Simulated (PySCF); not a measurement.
Spin–spin coupling calculation, with input and output: C5H6BCl2 (charge +1)

C5H6BCl2, charge +1, computed with PBE0/6-31++G** indirect spin-spin coupling, non-relativistic, IEF-PCM tetrahydrofuran (PySCF 2.14.0).

The geometry comes from this level: GFN2-xTB. It belongs to a series of runs on one base structure; here: solvent tetrahydrofuran; PBE0/6-31++G**; grid level 3.

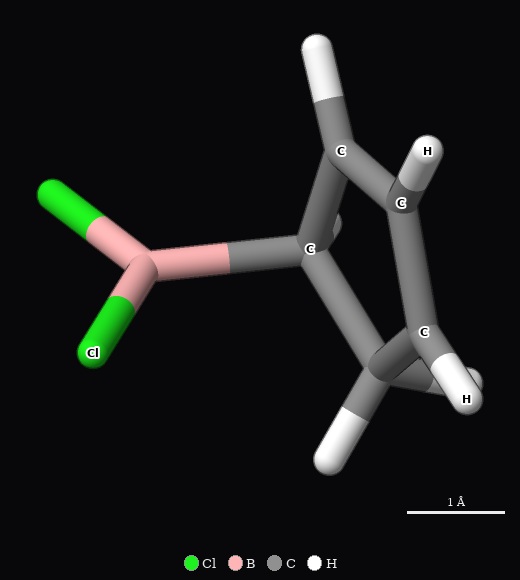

The structure (stick view, seen at a tilt). Bond lengths as drawn: B–C 1.71 Å, B–Cl 1.68 to 1.69 Å, C–C 1.37 to 1.53 Å and C–H 1.08 to 1.10 Å.

**Input**
```
{"job": {"kind": "j", "xc": "PBE0", "basis": "6-31++G**", "solvent": "tetrahydrofuran", "grid": 3}, "charge": 1, "multiplicity": 1}
Cl     1.664174     1.955296    -0.302355
B      1.898382     0.329012     0.092527
Cl     3.340081    -0.359725     0.608972
C      0.529460    -0.687698    -0.015209
C     -0.215505    -0.387360     1.184195
C     -1.342120     0.376439     0.889902
C     -1.457895     0.492710    -0.474222
C     -0.403111    -0.265855    -1.147412
H      0.925449    -1.699438    -0.074935
H      0.084239    -0.694520     2.172584
H     -2.018417     0.788673     1.617239
H     -2.219072     1.046892    -0.997457
H      0.054667     0.271426    -1.978412
H     -0.841010    -1.166325    -1.597583
```

The first line tells a small driver script what to run in PySCF; the rest is the geometry in Å.

Hardware: 1 CPU thread, shared host.

Run as:
```bash
OMP_NUM_THREADS=1 python <driver script> task.json out
```

**What the program printed**
```
coarse grid: 13488 points
cycle   1  E = -1138.6970922293  dE =  1.521e+00  |g| = 3.131e-01  |ddm| = 6.511e+00
cycle   2  E = -1138.6883345553  dE =  8.758e-03  |g| = 3.747e-01  |ddm| = 3.654e+00
cycle   3  E = -1138.7255354723  dE = -3.720e-02  |g| = 4.865e-02  |ddm| = 2.077e+00
cycle   4  E = -1138.7259395313  dE = -4.041e-04  |g| = 3.220e-02  |ddm| = 4.172e-01
cycle   5  E = -1138.7262167415  dE = -2.772e-04  |g| = 5.344e-03  |ddm| = 8.548e-02
cycle   6  E = -1138.7262238803  dE = -7.139e-06  |g| = 1.684e-03  |ddm| = 2.786e-02
final grid: 181248 points
cycle   7  E = -1138.6531743736  dE = -3.349e-05  |g| = 5.947e-03  |ddm| = 1.505e-01
cycle   8  E = -1138.6531716752  dE =  2.698e-06  |g| = 6.883e-03  |ddm| = 3.249e-02
cycle   9  E = -1138.6531844324  dE = -1.276e-05  |g| = 9.637e-04  |ddm| = 2.807e-02
cycle  10  E = -1138.6531846648  dE = -2.324e-07  |g| = 3.127e-04  |ddm| = 2.733e-03
cycle  11  E = -1138.6531846915  dE = -2.672e-08  |g| = 5.226e-05  |ddm| = 1.557e-03
cycle  12  E = -1138.6531846922  dE = -7.221e-10  |g| = 1.932e-05  |ddm| = 5.613e-04
```

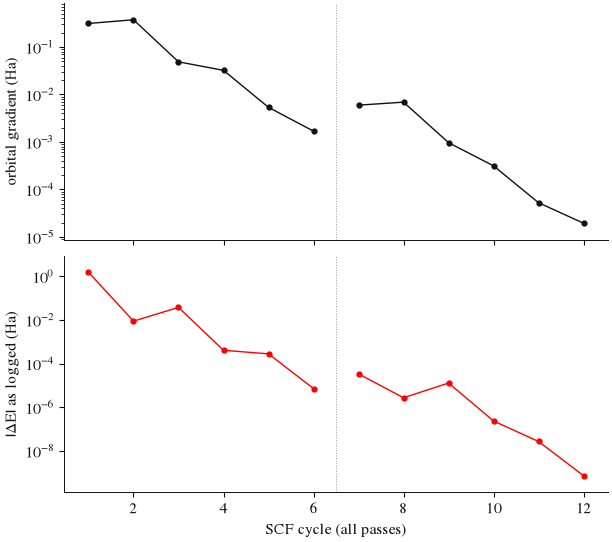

Convergence of the self-consistent field: orbital gradient and size of the energy change against the SCF cycle. The dotted line marks the change from a coarse to the final integration grid. The first 6 cycles use a coarse grid, the final grid takes over at cycle 7, and the field converges after 12 cycles in all.

```
converged SCF energy = -1138.6531846922

Indirect spin-spin couplings (Hz)
  i      j    bonds     total        FC       PSO       DSO        SD
  1 B    3 C    1     56.982    57.520    -1.029     0.415     0.076
  1 B    4 C    2     -1.482    -2.095     0.291     0.162     0.160
  1 B    5 C    3     -0.730    -0.727    -0.003     0.026    -0.025
  1 B    6 C    3      7.056     6.742    -0.034     0.021     0.327
  1 B    7 C    2     -1.464    -1.489    -0.038     0.117    -0.054
  1 B    8 H    2    -14.314   -14.564    -0.222     0.396     0.076
  1 B    9 H    3      0.306    -0.007     0.078     0.247    -0.013
  1 B   10 H    4     -0.180    -0.128     0.191    -0.206    -0.036
  1 B   11 H    4     -3.588    -3.490     0.163    -0.247    -0.012
  1 B   12 H    3      0.643     0.368    -0.206     0.482    -0.002
  1 B   13 H    3     -1.241    -1.264     0.263    -0.203    -0.039
  3 C    4 C    1     51.650    56.275    -4.895     0.270         -
  3 C    5 C    2      1.724     2.076    -0.372     0.020         -
  3 C    6 C    2     -0.809    -0.221    -0.629     0.041         -
  3 C    7 C    1     51.805    52.495    -0.971     0.282         -
  3 C    8 H    1    163.228   161.686     0.399     1.144         -
  3 C    9 H    2      5.261     6.024    -0.528    -0.235         -
  3 C   10 H    3      5.631     5.883     0.225    -0.478         -
  3 C   11 H    3      6.038     6.218     0.264    -0.445         -
  3 C   12 H    2     -1.953    -1.991     0.063    -0.025         -
  3 C   13 H    2     -2.480    -2.645     0.123     0.042         -
  4 C    5 C    1     64.865    70.895    -6.262     0.232         -
  4 C    6 C    2      6.667     6.573     0.088     0.006         -
  4 C    7 C    2      0.151     0.610    -0.495     0.035         -
  4 C    8 H    2     -3.228    -2.532    -0.589    -0.107         -
  4 C    9 H    1    183.092   183.814    -1.537     0.815         -
  4 C   10 H    2      3.268     4.524    -0.863    -0.393         -
  4 C   11 H    3      6.046     6.586     0.000    -0.540         -
  4 C   12 H    3      9.724     9.954     0.170    -0.401         -
  4 C   13 H    3     10.968    11.084     0.091    -0.207         -
  5 C    6 C    1     68.424    75.083    -6.877     0.219         -
  5 C    7 C    2      2.803     3.147    -0.351     0.007         -
  5 C    8 H    3      4.260     4.527     0.153    -0.419         -
  5 C    9 H    2      2.820     3.993    -0.811    -0.362         -
  5 C   10 H    1    183.309   182.671    -0.218     0.856         -
  5 C   11 H    2      2.645     3.935    -0.869    -0.422         -
  5 C   12 H    3      4.178     4.453     0.143    -0.417         -
  5 C   13 H    3     -0.252    -0.017     0.050    -0.285         -
  6 C    7 C    1     52.396    55.845    -3.688     0.239         -
  6 C    8 H    3      9.202     9.394     0.208    -0.399         -
  6 C    9 H    3      5.193     5.726     0.008    -0.541         -
  6 C   10 H    2      1.914     3.293    -0.930    -0.449         -
  6 C   11 H    1    183.841   184.630    -1.528     0.739         -
  6 C   12 H    2     -3.417    -2.921    -0.388    -0.107         -
  6 C   13 H    2     -3.241    -3.219     0.051    -0.073         -
  7 C    8 H    2      0.556     0.584     0.044    -0.072         -
  7 C    9 H    3      6.580     6.740     0.306    -0.466         -
  7 C   10 H    3      6.441     6.680     0.272    -0.511         -
  7 C   11 H    2      4.734     5.335    -0.295    -0.306         -
  7 C   12 H    1    153.724   152.243     0.472     1.009         -
  7 C   13 H    1    152.637   150.996     0.662     0.980         -
  8 H    9 H    3      2.556     2.531     0.428    -0.403         -
  8 H   10 H    4     -0.865    -0.279     1.287    -1.872         -
  8 H   11 H    4     -2.372    -1.821     1.342    -1.893         -
  8 H   12 H    3     -0.573    -0.343     0.995    -1.224         -
  8 H   13 H    3      0.073    -0.275    -0.207     0.555         -
  9 H   10 H    3      3.570     3.797     0.552    -0.779         -
  9 H   11 H    4      1.341     2.156     1.252    -2.066         -
  9 H   12 H    4     -2.327    -1.723     1.377    -1.981         -
  9 H   13 H    4     -6.000    -5.514     1.101    -1.587         -
 10 H   11 H    3      4.155     4.479     0.608    -0.932         -
 10 H   12 H    4     -1.153    -0.544     1.287    -1.896         -
 10 H   13 H    4     -0.925    -0.343     1.168    -1.749         -
 11 H   12 H    3      2.506     2.546     0.453    -0.493         -
 11 H   13 H    3      0.358     0.613     0.814    -1.070         -
 12 H   13 H    2    -32.277   -32.219     1.623    -1.680         -
```

**Key numbers**

- outcome: converged
- total energy: −1138.653185 hartree
- HOMO: −9.76 eV
- LUMO: −4.46 eV
- wall time: 53 s
- peak memory: 0.94 GiB

Settings chosen away from the usual ones: solvent tetrahydrofuran; PBE0/6-31++G**; grid level 3.

Hardware used: one thread of Intel Xeon Platinum 8259CL. The machine was shared with other jobs.
